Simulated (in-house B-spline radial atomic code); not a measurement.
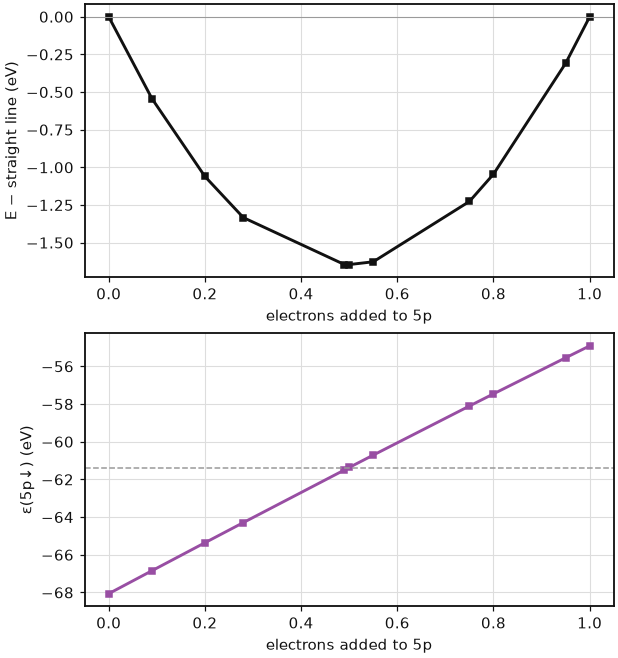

Computed with an in-house B-spline radial code: scalar-relativistic (spin-free one-electron X2C) r2SCAN, spin-polarised, spherical fractional occupations, Fermi nucleus, basis-set limit. The occupation of the 5p shell is varied from Ta³⁺ ([Kr] 4d10 4f14 5s2 5p5 5d3 (high spin)) to Ta²⁺ ([Xe] 4f14 5d3 (high spin)), with spherical fractional occupations. The plot shows the total energy less the straight line between the end points, and the eigenvalue of 5p↓ (the dashed line is minus the energy to take the whole electron out).

Is the energy convex or concave in the occupation, and by how much?

Answer. The curve is convex (below the straight line), with the largest deviation among the points computed, −1.65 eV, at 0.5. The end points differ by 61.4 eV, the energy to take the electron out. The eigenvalue, which is the slope of the energy (Janak's theorem), moves from −68.1 eV at 0 to −54.9 eV at 1; for a straight line it would stay constant, and a parabola would sag by an eighth of this change, scaled to a whole electron, 1.64 eV. Convexity is the mark of the delocalisation error, which puts fractional charges too low; for p, d and f shells the spherical spreading of the fraction adds to it. The shell lies under occupied ones, so the straight line is a guide here rather than an exact condition.

Run times: 11 timed runs behind this took 0.32 to 0.53 s of wall time each (median 0.33 s), on one thread (processor not recorded).
